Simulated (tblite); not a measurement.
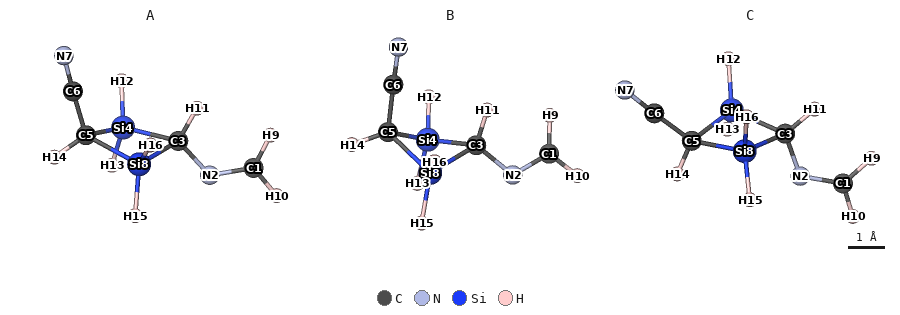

3 geometries from one relaxation of C$_{4}$H$_{8}$N$_{2}$Si$_{2}$, in shuffled order. Style: ball-and-stick. Shown at a tilt.

Level of theory: GFN2-xTB geometry optimisation, gas phase in tblite. 

> Order the frames from highest to lowest energy.

B, A, C. They are steps 0, 74, 155, at +59.5 kJ/mol, +2.37 kJ/mol relative to the last. N7 moves most after the best rigid fit: 2.41 Å. Largest moves by element: N 2.41 Å, H 1.65 Å, C 1.37 Å, Si 0.85 Å. Some distances before and after: C3–Si8 1.869 → 1.937 Å, C5–Si8 1.876 → 1.936 Å, C3–Si4 1.891 → 1.937 Å, C5–C6 1.453 → 1.412 Å. Bond angles that change, for instance: N2–C3–Si8 117.3° → 107.1°, C6–C5–H14 116.4° → 108.6°, Si4–C3–H11 110.8° → 118.0°. Among other motions, torsion angles change about C3–Si4 by about 50°, Si4–C5 by about 50°, C5–Si8 by about 50°. After 155 geometry steps the energy has fallen by 59.5 kJ/mol.

Run time: the GFN2-xTB geometry optimisation behind this (16 atoms in its input) took 2.2 s (wall time) on one thread of Arm Neoverse N1, with a peak memory of 0.18 GiB. The host was shared, so the time is rough.
